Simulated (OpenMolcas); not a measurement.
Multiconfigurational calculation for Pa⁴⁺ complex

- system: Pa⁴⁺ with 8 ligands (F; cube, 2.32 Å), neutralised by 8 outer point charges of +0.5 e, whose field is part of the energies.
- method: state-averaged CASSCF, active space 1 electron in the shell 5f, basis ANO-RCC-VDZP on the metal and ANO-RCC-VDZP on the ligands, DKH2 scalar Hamiltonian, spin-orbit coupling by RASSI with atomic mean-field integrals (OpenMolcas)

**Input**
```
&GATEWAY
Coord
9

Pa 0.0 0.0 0.0
F 1.339453 1.339453 1.339453
F 1.339453 1.339453 -1.339453
F 1.339453 -1.339453 1.339453
F 1.339453 -1.339453 -1.339453
F -1.339453 1.339453 1.339453
F -1.339453 1.339453 -1.339453
F -1.339453 -1.339453 1.339453
F -1.339453 -1.339453 -1.339453
Basis=Pa.ANO-RCC-VDZP,F.ANO-RCC-VDZP
Group=XYZ
NoMove
AngMom=0.0 0.0 0.0
AMFI
RICD
XField
4 Angstrom 0
2.956034 2.956034 2.956034 0.500000
2.956034 2.956034 -2.956034 0.500000
2.956034 -2.956034 2.956034 0.500000
2.956034 -2.956034 -2.956034 0.500000
&SEWARD
&RASSCF
FileOrb=start.orb
Symmetry=2
Spin=2
nActEl=1 0 0
Inactive=41 42
Ras2=0 7
CIRoot=7 7 1
SDav=7
CIMx=300
Iter=150 100
PrWF=0.3
OrbListing=Nothing
MaxOrb=0
LevShft=1.0
>>> COPY $Project.JobIph JOB001
&RASSI
NrOfJobIphs=1 7
1 2 3 4 5 6 7
IphNames
JOB001
EJob
SpinOrbit
DIPRint=1.0
SOCoupling=1000.0
Subsets=2
Property=9
'ANGMOM' 1 'ANGMOM' 2 'ANGMOM' 3 'MLTPL  1' 1 'MLTPL  1' 2 'MLTPL  1' 3
'AMFI' 1 'AMFI' 2 'AMFI' 3
SOProperty=3
'ANGMOM' 1 'ANGMOM' 2 'ANGMOM' 3
```

The file start.orb holds starting orbitals from an earlier step. A driver script formed the levels outside the program, from RASSI's spin-orbit matrix and the active-space energies, averaged over the components of each term or state.

Hardware: 1 thread of Arm Neoverse V2, 24 GiB of memory available, shared host.

Command:
```bash
OMP_NUM_THREADS=1 MOLCAS_MEM=2457 MOLCAS_PROJECT=a pymolcas a.inp > a.log  # once for each step of the input, in one work folder
```

**The program's output (extracts)**
```
--- SEWARD ---
Basis set label: PA.ANO-RCC...8S7P5D3F1G.

      Electronic valence basis set:
      ------------------
      Associated Effective Charge  91.000000 au
      Associated Actual Charge     91.000000 au
      Nuclear Model: Point charge

      Shell  nPrim  nBasis  Cartesian Spherical Contaminant
         s      27       8        X
         p      24       7        X
         d      18       5                 X
         f      14       3                 X
         g       6       1                 X
                  Relativistic Douglas-Kroll-Hess integrals:
                    - DKH order of Hamiltonian: 2
                    - DKH order of Properties : 0
                  Atomic mean-field integrals
--- RASSCF ---
Wave function specifications:
      -----------------------------

      Number of closed shell electrons         166
      Number of electrons in active shells       1
      Max number of holes in RAS1 space          0
      Max nr of electrons in RAS3 space          0
      Number of inactive orbitals               83
      Number of active orbitals                  7
      Number of secondary orbitals             106
      Spin quantum number                      0.5
      State symmetry                             2
Orbital specifications:
      -----------------------

      Symmetry species                           1   2
                                                ag  au
      Frozen orbitals                            0   0
      Inactive orbitals                         41  42
      Active orbitals                            0   7
      RAS1 orbitals                              0   0
      RAS2 orbitals                              0   7
      RAS3 orbitals                              0   0
      Secondary orbitals                        57  49
      Deleted orbitals                           0   0
      Number of basis functions                 98  98
      Number of CSFs                             7
      Number of root(s) required                 7
      Iter CI   SX   CI       RASSCF       Energy    max ROT     max BLB   max BLB  Level Ln srch  Step   QN
          iter iter root      energy       change     param      element    value   shift minimum  type update
 Nr of preliminary CI iterations:   1
      Total energies have been shifted. Add               -27000.00 au
        1   1   10    0  -974.67487467    0.00E+00  -7.35E-02   36  83 2 -3.14E-01*  0.64   0.00    SX    NO
        2   1   10    0  -975.76964114   -1.09E+00* -3.00E-02   36  51 1 -6.66E-02*  0.70   0.00    SX    NO
        3   1   10    0  -975.87363401   -1.04E-01*  6.93E-03   29  72 2  4.26E-02*  0.77   0.00    SX    NO
        4   1    9    0  -975.89138779   -1.78E-02* -3.62E-03   36  51 1 -1.28E-02*  0.78   0.00    SX    NO
        5   1    9    0  -975.89614154   -4.75E-03*  3.95E-03   36  51 1 -6.07E-03*  0.79   2.17    LS   YES
        6   1    9    0  -975.89809883   -1.96E-03* -2.48E-03   22  59 2 -5.67E-03*  0.80   1.07    QN   YES
        7   1    8    0  -975.89836458   -2.66E-04* -1.55E-03   22  59 2 -2.28E-03*  0.80   1.63    LS   YES
        8   1    8    0  -975.89841164   -4.71E-05*  4.67E-04   23  63 1 -2.29E-03*  0.79   1.01    QN   YES
        9   1    7    0  -975.89845825   -4.66E-05* -3.81E-04   22  62 2 -8.76E-04*  0.79   1.41    QN   YES
       10   1    7    0  -975.89846922   -1.10E-05* -1.97E-04   39  90 2  4.05E-04*  0.79   1.29    QN   YES
       11   1    6    0  -975.89847095   -1.72E-06* -5.02E-05   24  63 2  1.53E-04*  0.79   1.28    QN   YES
       12   1    6    0  -975.89847115   -2.05E-07* -2.26E-05   22  62 2  5.41E-05   0.79   1.20    QN   YES
       13   1    5    0  -975.89847117   -2.01E-08* -9.86E-06   22  62 2  1.30E-05   0.79   1.26    QN   YES
       14   1    4    0  -975.89847118   -3.06E-09  -1.93E-06   39  90 2 -5.15E-06   0.79   1.43    QN   YES
      Convergence after 14 iterations
       15   1    4    0  -975.89847118   -5.09E-10  -1.93E-06   21  61 2 -2.94E-06   0.79   1.43    QN   YES
      Natural orbitals and occupation numbers for root  1
      sym 2:   0.000000   0.000000  -0.000000  -0.000000   1.000000   0.000000  -0.000000
      Natural orbitals and occupation numbers for root  2
      sym 2:   0.000000   0.000000  -0.000000   1.000000   0.000000   0.000000  -0.000000
      Natural orbitals and occupation numbers for root  3
      sym 2:  -0.000000  -0.000000   1.000000  -0.000000   0.000000   0.000000   0.000000
::    RASSCF root number  1 Total energy: -27975.90285527
::    RASSCF root number  2 Total energy: -27975.90285527
::    RASSCF root number  3 Total energy: -27975.90285527
::    RASSCF root number  4 Total energy: -27975.90173821
::    RASSCF root number  5 Total energy: -27975.90173821
::    RASSCF root number  6 Total energy: -27975.90173821
::    RASSCF root number  7 Total energy: -27975.87551781
--- RASSI ---
SPIN-FREE ENERGIES:
  (Shifted by EMIN (a.u.) =     -27975.9028552662)

 SF State       Relative EMIN(au)   Rel lowest level(eV)    D:o, cm**(-1)

     1             0.0000000000        0.0000000000              0.0000
     2             0.0000000000        0.0000000000              0.0000
     3             0.0000000000        0.0000000000              0.0000
     4             0.0011170576        0.0303966865            245.1658
     5             0.0011170576        0.0303966865            245.1658
     6             0.0011170576        0.0303966865            245.1658
     7             0.0273374518        0.7438899610           5999.8772
     Dipole printing threshold changed to   1.00000000E+00
Eigenvalues of complex Hamiltonian:
   -----------------------------------
  (Shifted by EMIN (a.u.) =     -27975.9028552662)

 SO State       Relative EMIN(au)   Rel lowest level(eV)    D:o, cm**(-1)

     1            -0.0148672372        0.0000000001              0.0000
     2            -0.0148672372        0.0000000001              0.0000
     3            -0.0148672372        0.0000000000              0.0000
     4            -0.0148672372        0.0000000000              0.0000
     5            -0.0093608320        0.1498369196           1208.5163
     6            -0.0093608320        0.1498369196           1208.5163
     7             0.0122332046        0.7374405896           5947.8595
     8             0.0122332046        0.7374405896           5947.8595
     9             0.0124137713        0.7423540602           5987.4893
    10             0.0124137713        0.7423540602           5987.4893
    11             0.0124137713        0.7423540601           5987.4893
    12             0.0124137713        0.7423540601           5987.4893
    13             0.0327231839        1.2950013311          10444.8901
    14             0.0327231839        1.2950013311          10444.8901
Weights of the five most important spin-orbit-free states for each spin-orbit state.

 SO State  Total energy (au)           Spin-free states, spin, and weights
 -------------------------------------------------------------------------------------------------------
    1        -0.014867       6 0.5  0.2457    4 0.5  0.2231    3 0.5  0.2044    2 0.5  0.1729    5 0.5  0.1491
    2        -0.014867       4 0.5  0.2323    6 0.5  0.2197    3 0.5  0.2077    5 0.5  0.1658    2 0.5  0.1654
    3        -0.014867       5 0.5  0.2482    1 0.5  0.2465    6 0.5  0.1930    4 0.5  0.1765    2 0.5  0.0897
    4        -0.014867       5 0.5  0.2607    1 0.5  0.2492    4 0.5  0.1918    6 0.5  0.1653    2 0.5  0.0815
    5        -0.009361       3 0.5  0.2907    2 0.5  0.2907    1 0.5  0.2907    7 0.5  0.1280    6 0.5  0.0000
    6        -0.009361       3 0.5  0.2907    2 0.5  0.2907    1 0.5  0.2907    7 0.5  0.1280    6 0.5  0.0000
    7         0.012233       4 0.5  0.3333    6 0.5  0.3333    5 0.5  0.3333    1 0.5  0.0000    3 0.5  0.0000
    8         0.012233       4 0.5  0.3333    6 0.5  0.3333    5 0.5  0.3333    1 0.5  0.0000    3 0.5  0.0000
    9         0.012414       3 0.5  0.3839    5 0.5  0.1463    4 0.5  0.1322    2 0.5  0.1290    1 0.5  0.1050
   10         0.012414       3 0.5  0.3703    2 0.5  0.1533    4 0.5  0.1323    5 0.5  0.1290    6 0.5  0.1209
   11         0.012414       1 0.5  0.3074    2 0.5  0.2827    6 0.5  0.1509    4 0.5  0.1229    5 0.5  0.1085
   12         0.012414       1 0.5  0.3172    2 0.5  0.2588    6 0.5  0.1341    5 0.5  0.1258    4 0.5  0.1222
```

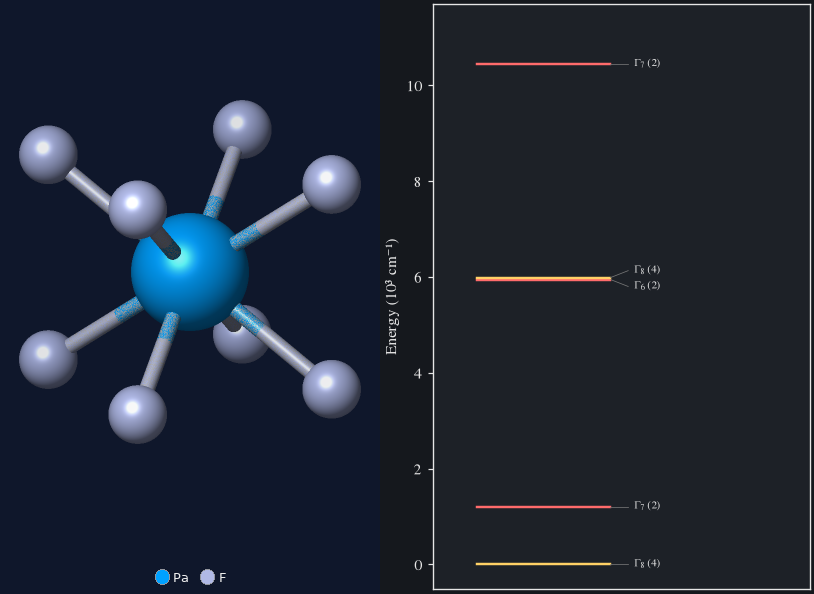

Figure 1. Pa⁴⁺ (5f) with 8 ligands, F⁻, at 2.32 Å (arrangement: cube, Oh), neutralised by outer point charges of +0.5 e, and its levels. Labels give the representation in O, Td, D4 or D3 as the site allows (double group for half-integer spin) where it could be assigned and, in brackets, the degeneracy; spin-free states, where drawn, share the zero of the spin-orbit levels. The ground level is Γ₈, 4-fold degenerate, 100 % from states of spin multiplicity 2, effective J = 2.51, with |mJ| = 1/2 the largest share (50 %). The next level lies at 1,210 cm⁻¹ (Γ₇). The lowest J multiplet spreads over 1,210 cm⁻¹. The active orbitals hold 96 to 99 % metal character (Löwdin), and the Mulliken charge of the metal is +2.79.

**Results in brief**

- outcome: converged
- energy of the lowest spin-free term: −27975.90286 hartree
- energy of the lowest spin-orbit level: −27975.91772 hartree
- largest spread among components of a term: 0.0 cm⁻¹
- wall time: 24 s
- peak memory: 1.3 GiB

**Remarks**

To bear in mind: covalent bonds, ligand orbitals missing from the active space; distances are set from ionic radii, not optimised.
